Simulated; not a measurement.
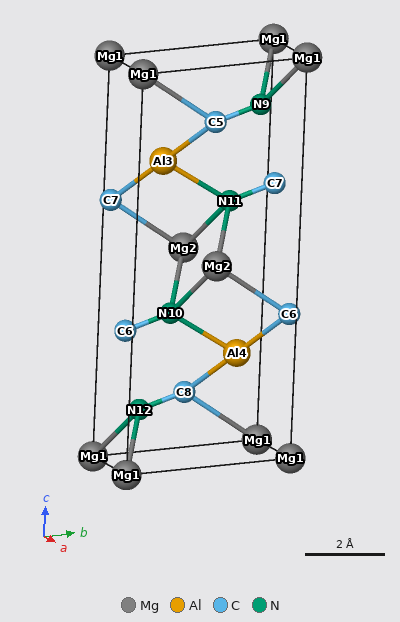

The input geometry (ball-and-stick view of the cell of the calculation, seen slightly off an axis; atoms are numbered from 1 in the order of the input). Near neighbours in the crystal (not all of them lie inside the picture): Mg has 2 C at 2.33 Å and 4 N at 2.22 Å; Al has 4 C at 2.16 Å and 2 N at 2.08 Å; C has 2 Al at 2.16 Å, 1 Mg at 2.33 Å and 1 N at 1.26 Å; N has 1 Al at 2.08 Å, 1 C at 1.26 Å and 2 Mg at 2.22 Å.

## Single-point calculation, with input and output: MgAlC₂N₂

System: MgAlC₂N₂ (12 atoms in the cell).
Method: DFT PBE, scalar-relativistic, plane waves, PAW, no spin polarisation.

The structure was made by a generator, so it may or may not be a known phase. Figures and captions count atoms from 1; the log counts them from 0 in places.

The program's output
```
Engine: dft, aarch64-unknown-linux-gnu
Pseudopotentials: kind: paw
Pseudopotential: Mg, paw, valence charge 10, recommended cutoff 420 eV (normal), Mg.paw
Pseudopotential: Al, paw, valence charge 3, recommended cutoff 420 eV (normal), Al.paw
Pseudopotential: C, paw, valence charge 4, recommended cutoff 420 eV (normal), C.paw
Pseudopotential: N, paw, valence charge 5, recommended cutoff 420 eV (normal), N.paw
Functional definition: PBE
  parameter kappa = 0.804
  parameter beta = 0.06672455060314922
  exchange = pbe_x(kappa = kappa, mu = beta*pi^2/3)
  correlation = pbe_c(beta = beta)
Crystal: 12 atoms, lattice volume = 125.235 Å³
Basis set: ecut = 420 eV, 2417 PW (Γ), exchange–correlation on 48×60×144 points (8 copies of the dense FFT grid, shifted against one another)
Bands: 43, of which v1, the nominal top of the filled ones, is band 31 counted from 1 (30 counted from 0)
Symmetry: 8 space group operations
Space group: C2/m (ITA 12), of the structure as read, at distance tolerance 5.0e-5 Å
k-points: 150 of 512
Non-local potential: Mg, projectors of the file, l = 0: 3, l = 1: 2, l = 2: 1
Non-local potential: Al, projectors of the file, l = 0: 2, l = 1: 2, l = 2: 1
Non-local potential: C, projectors of the file, l = 0: 2, l = 1: 2, l = 2: 1
Non-local potential: N, projectors of the file, l = 0: 2, l = 1: 2, l = 2: 1
PAW form: soft (Blöchl's): semilocal exchange-correlation on the pseudo side does not see the compensation charge
PAW one-centre angular grid: Mg, 110 points (default); XC on 64 Gauss nodes
PAW one-centre angular grid: Al, 110 points (default); XC on 64 Gauss nodes
PAW one-centre angular grid: C, 110 points (default); XC on 64 Gauss nodes
PAW one-centre angular grid: N, 110 points (default); XC on 64 Gauss nodes
Initial density: superposition of atomic densities (neutral atoms: chi_scale 0, normalization atom), corrected by the library's trained network
Initial wavefunctions: pseudopotential atomic-orbital guess
Functional: x = pbe(κ = 0.804, μ = 0.2195149727645171), c = pbe(β = 0.06672455060314922)
SCF iter   1: F=—  HF=-7462.465393 eV  |F-HF|=—  |Δ(HF+E_count)|=         —  Δρ=8.37e-3  dr2=7.90e-2  ethr=1.77e-3  ⟨swp⟩=7.6  Hψ=30332  notcnv=0  defer=80
preconditioner: auto → Kerker (q_TF=auto, 2.427 Å⁻¹)  [metal: Δε(μ)=0.008 eV  Ē_g=12.611 eV  σ=0.200 eV  W_gap=0.02  n_scr=32 (ndim 8)  ℏωp=22.5 eV  f_vac=0.000  D(μ)=2.09/eV (n_scr^D=8)]
SCF iter   2: F=—  HF=-7462.462065 eV  |F-HF|=—  |Δ(HF+E_count)|=   3.33e-3  Δρ=4.88e-3  dr2=3.40e-2  ethr=1.27e-4  ⟨swp⟩=1.0  Hψ=7653  notcnv=0  defer=80
SCF iter   3: F=—  HF=-7462.457637 eV  |F-HF|=—  |Δ(HF+E_count)|=   4.43e-3  Δρ=9.37e-4  dr2=2.81e-3  ethr=5.49e-5  ⟨swp⟩=2.3  Hψ=8076  notcnv=0  defer=80
SCF iter   4: F=—  HF=-7462.457092 eV  |F-HF|=—  |Δ(HF+E_count)|=   5.45e-4  Δρ=3.46e-4  dr2=2.41e-4  ethr=4.53e-6  ⟨swp⟩=2.3  Hψ=8777  notcnv=0  defer=80
SCF iter   5: F=—  HF=-7462.457048 eV  |F-HF|=—  |Δ(HF+E_count)|=   4.41e-5  Δρ=1.41e-4  dr2=3.79e-5  ethr=3.88e-7  ⟨swp⟩=2.0  Hψ=10352  notcnv=0  defer=80
SCF iter   6: F=—  HF=-7462.457129 eV  |F-HF|=—  |Δ(HF+E_count)|=   8.14e-5  Δρ=3.65e-5  dr2=3.04e-6  ethr=6.11e-8  ⟨swp⟩=2.0  Hψ=7872  notcnv=0  defer=80
SCF iter   7: F=—  HF=-7462.457129 eV  |F-HF|=—  |Δ(HF+E_count)|=   3.90e-8  Δρ=9.95e-6  dr2=1.32e-7  ethr=4.91e-9  ⟨swp⟩=2.0  Hψ=8112  notcnv=0  defer=80
SCF iter   8: F=-7462.457129 eV  HF=-7462.457129 eV  |F-HF|=4.04e-9  |Δ(HF+E_count)|=   2.56e-9  Δρ=3.12e-6  dr2=2.08e-8  ethr=1.61e-10  ⟨swp⟩=10.6  Hψ=28502  notcnv=0
SCF 1 converged in 8 iterations: F = -7462.457129 eV  dr2 = 2.08e-8
  greatest PAW one-centre occupation: 1.000 electrons in one spin orbital (limit 2), on the Mg atom at site 1 (counted from 0), in its partial waves of l = 0
SCF converged after 8 iterations
Free energy (F): -7462.457129 eV
Harris-Foulkes:  -7462.457129 eV  (|F-HF|=4.04e-9)
Internal energy: -7462.414861 eV  (E = F + TS)
E sigma→0 (E₀):  -7462.435995 eV
Entropy (-TS):   -0.042268 eV (-3.522 meV/atom)
Fermi energy:    8.329940 eV
--- Per-component energies (eV) ---
  E_band       = -659.271859
  E_kinetic    = 1075.004394
  E_local      = -4554.886755  (includes V_loc(G=0)·N_el)
  E_nonlocal   = 505.592661
  E_hartree    = 1576.033384
  E_xc         = -567.521401
  E_vxc        = -672.820332  (∫ρ·V_xc dr)
  E_paw        = -2424.138550  (= ΣΔE_a)
  E_vpaw       = -164.232063  (= ΣTr[D̂ρ^β])
  E_aug_tail   = 0.000383  (compensation charges beyond the density's cutoff)
  E_ewald      = -3072.498977
  E_smearing   = -0.042268  (= −TS)
  E_closure    = -0.000000  (closes the sum)
  Σ components = -7462.457129   (vs F -7462.457129, Δ=0.00e0)
--- Forces (eV/Å), atoms counted from 1 ---
  atom   1  Mg     0.00000000     0.00000000    -0.00000000
  atom   2  Mg     0.00000000     0.00000000     0.00000000
  atom   3  Al     0.00000000     0.00000000     0.00000000
  atom   4  Al     0.00000000     0.00000000     0.00000000
  atom   5  C     -0.00949322     0.00000000    -0.02016740
  atom   6  C     -0.00949322     0.00000000    -0.02016740
  atom   7  C      0.00949322     0.00000000     0.02016740
  atom   8  C      0.00949322     0.00000000     0.02016740
  atom   9  N     -0.00092825     0.00000000    -0.00879774
  atom  10  N     -0.00092825     0.00000000    -0.00879774
  atom  11  N      0.00092825     0.00000000     0.00879774
  atom  12  N      0.00092825     0.00000000     0.00879774
  max |Σ_I F_I| component: 6.94e-17 eV/Å
--- Stress (GPa, compression-positive) ---
        0.103386       0.000000      -0.026552
        0.000000      -0.275315       0.000000
       -0.026553       0.000000       0.228694
  P = ⅓ Tr σ = 0.0189 GPa (0.189 kbar)
--- Band table (eV; the first three rows and the last of 150) ---
  k-point 0: bands = ["-67.3066", "-67.3066", "-34.0666", "-34.0666", "-34.0657", "-34.0657", "-34.0459", "-34.0459", "-10.7985", "-10.5389", "-10.1430", "-9.8268", "-1.2278", "-1.1083", "-0.8633", "-0.5912", "-0.3040", "0.3078", "0.9412", "1.1207", "1.7794", "2.9697", "3.3576", "4.1764", "4.3308", "4.5599", "4.7448", "4.9244", "8.1400", "8.4899", "9.1692", "9.5253", "9.6898", "10.5443", "10.7485", "11.0096", "13.2593", "14.6756", "15.4282", "15.5699", "15.8356", "15.9292", "16.4851"]
  k-point 1: bands = ["-67.3066", "-67.3066", "-34.0666", "-34.0666", "-34.0657", "-34.0657", "-34.0459", "-34.0459", "-10.7917", "-10.5557", "-10.1241", "-9.8358", "-1.2243", "-1.1142", "-0.8558", "-0.6111", "-0.2739", "0.2809", "0.9554", "1.1174", "1.8072", "2.8373", "3.4908", "4.1809", "4.3226", "4.5323", "4.7541", "4.9190", "8.1409", "8.4416", "9.2537", "9.5305", "9.6822", "10.5022", "10.7600", "11.0007", "13.2922", "14.5600", "15.4404", "15.6501", "15.8509", "15.9102", "16.4761"]
  k-point 2: bands = ["-67.3066", "-67.3066", "-34.0666", "-34.0666", "-34.0657", "-34.0657", "-34.0459", "-34.0459", "-10.7717", "-10.5970", "-10.0767", "-9.8620", "-1.2142", "-1.1304", "-0.8341", "-0.6557", "-0.1999", "0.2098", "0.9896", "1.1072", "1.8884", "2.6132", "3.7172", "4.1941", "4.3011", "4.4514", "4.7786", "4.9030", "8.1457", "8.3464", "9.4534", "9.5457", "9.6611", "10.3800", "10.7914", "10.9748", "13.3907", "14.3102", "15.4785", "15.7526", "15.8934", "15.9017", "16.4525"]
  k-point 149: bands = ["-67.3046", "-67.3046", "-34.0986", "-34.0986", "-34.0631", "-34.0631", "-34.0415", "-34.0415", "-9.8321", "-9.8321", "-9.7700", "-9.7700", "-1.2057", "-1.2057", "-0.3470", "-0.3470", "0.1975", "0.1975", "1.0917", "1.0917", "2.7535", "2.7535", "3.2563", "3.2563", "3.3801", "3.3801", "3.7668", "3.7668", "6.5738", "6.5738", "6.8588", "6.8588", "9.4062", "9.4062", "10.0533", "10.0533", "14.4146", "14.4146", "15.1097", "15.1097", "15.6723", "15.6723", "16.2728"]
```

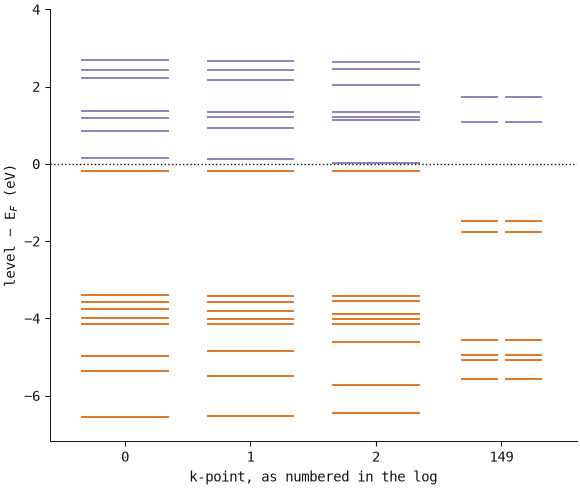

Kohn–Sham levels near the Fermi level (dotted) at the few k-points that the log prints; levels within 0.02 eV of each other stand side by side. The system is metallic on the full mesh.

This output came from the following input.

The input
```yaml
crystal:
  lattice:
    - [0.0, -3.0423271514, 0.0]
    - [-3.9274100264, -1.5211635757, 0.0033268889]
    - [-1.3334344488, -1.5211635757, -10.4801689311]
  atoms:
    - { symbol: Mg, position: [1.0, 0.0, 1.0] }
    - { symbol: Mg, position: [1.0, 0.5, 0.5] }
    - { symbol: Al, position: [0.5, 0.25, 0.75] }
    - { symbol: Al, position: [0.5, 0.75, 0.25] }
    - { symbol: C, position: [0.8275047192, 0.4926408795, 0.8523496821] }
    - { symbol: C, position: [0.8275047192, 0.9926408795, 0.3523496821] }
    - { symbol: C, position: [0.1724952808, 0.0073591205, 0.6476503179] }
    - { symbol: C, position: [0.1724952808, 0.5073591205, 0.1476503179] }
    - { symbol: "N", position: [0.6626304248, 0.798940928, 0.8757982224] }
    - { symbol: "N", position: [0.6626304248, 0.298940928, 0.3757982224] }
    - { symbol: "N", position: [0.3373695752, 0.701059072, 0.6242017776] }
    - { symbol: "N", position: [0.3373695752, 0.201059072, 0.1242017776] }
basis:
  ecutwfc: 420
kpoints:
  mp_grid: { grid: [8, 8, 8] }
hamiltonian:
  xc: pbe
scf:
  occupations: { method: gaussian, width: 0.2 }
  lower_state_search: "off"
output:
  forces: true
  stress: true
  eigenvalues: true
```

Command:
```bash
dft run input.yaml --threads 1 --pin off --max-ram 2560MiB --backend cpu --events-out ev --progress --plain --runs-dir out
```

Results in brief

```tsv
quantity	value
outcome	converged
space group (tolerance 0.01 Å)	C2/m (12)
electrons treated	62
free energy	−7462.4571 eV
Fermi energy	8.330 eV
gap on the k-point mesh	none (metallic)
pressure	0.02 GPa
largest force (length of the vector)	0.022 eV/Å
hardware	1 thread of Arm Neoverse V1, 24 GiB of memory available, shared host
wall time	48 s
peak memory	0.75 GiB
```
